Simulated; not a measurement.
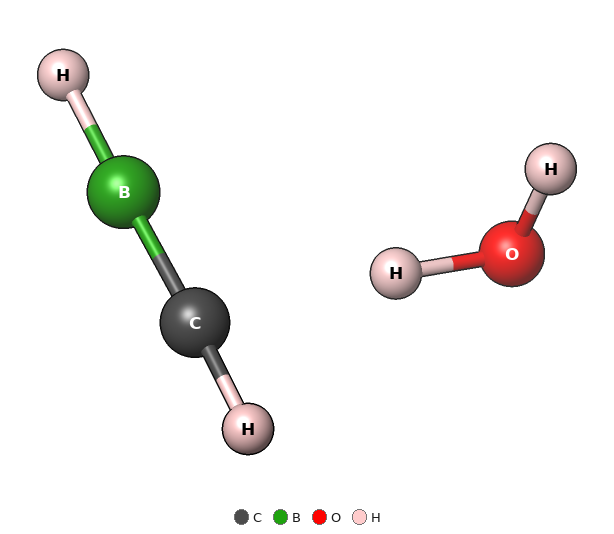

The species has charge −1 and is a spin singlet. The geometry was computed by an optimisation with PBE0-D4/def2-TZVPD. No frequency run is at hand to confirm it as a minimum. Properties computed with RKS r2SCAN-D4/def2-TZVPPD.

What does the calculation give?

The species is CH4BO(-).
- dispersion correction: −2.3 kJ/mol

The r2SCAN-D4/def2-TZVPPD run behind this (7 atoms in its input) took 3.1 s on 2 threads of Arm Neoverse V2. The host was shared with other jobs. The program was a development build.
